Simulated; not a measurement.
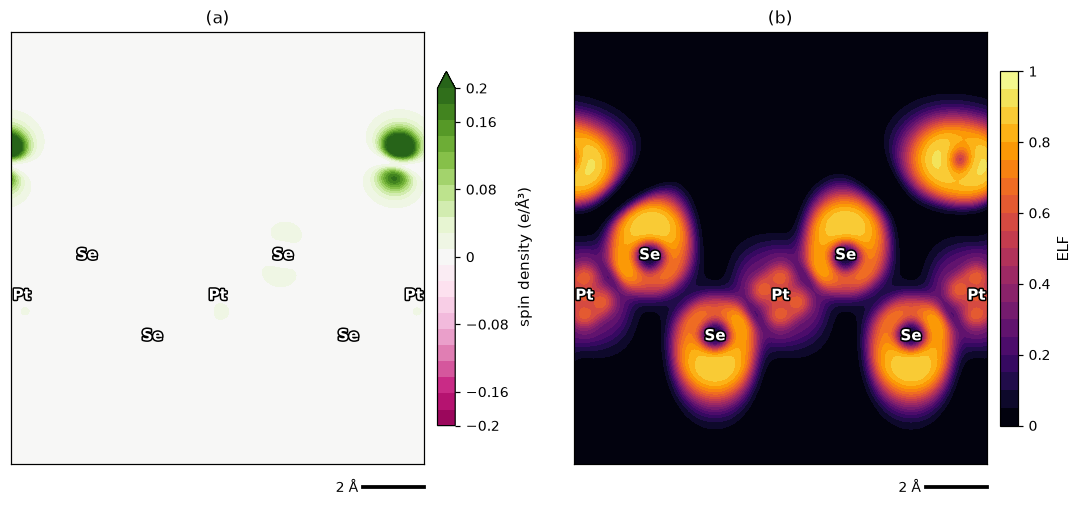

Figure. Pt₄Se₈Cl (slab). (a) magnetisation density (up minus down); (b) ELF on the (110) plane of the calculation cell, a cut from vacuum to vacuum.

A point of a scan over the structure, not its minimum; not relaxed (largest force 0.6 eV/Å); PAW files of the earlier set (soft_1); spin-polarised.

Theory: DFT PBE+D3(BJ), scalar-relativistic, plane waves, PAW.

The density is the valence pseudo-density of a PAW calculation; it isn't the true density close to the nuclei.

### What do the fields say about this system?

- The plane passes through Pt and Se nuclei.
- Atoms just off the plane (Cl, 0.3 Å away) can leave unmarked features too.
- Pt–Se (2.52 Å): the ELF is about 0.50 at the midpoint.
- The features right at Pt lie inside the PAW spheres, where the map follows smoothed inner orbitals and isn't to be read closely.
- The spin density sits on Cl: +0.6 μB in one cell of 13 atoms, with smaller moments on other sites: Se (up to +0.06 μB): a single local moment. The cell of the calculation (13 atoms) carries 1.0 μB of net spin moment.

Cost: the PBE+D3(BJ) single point behind this (13 atoms in its input) took 4.3 min of wall time on 4 threads of Intel Xeon Platinum 8375C (Ice Lake), with a peak memory of 4.6 GiB. The host was shared with other jobs. The program was a development build.
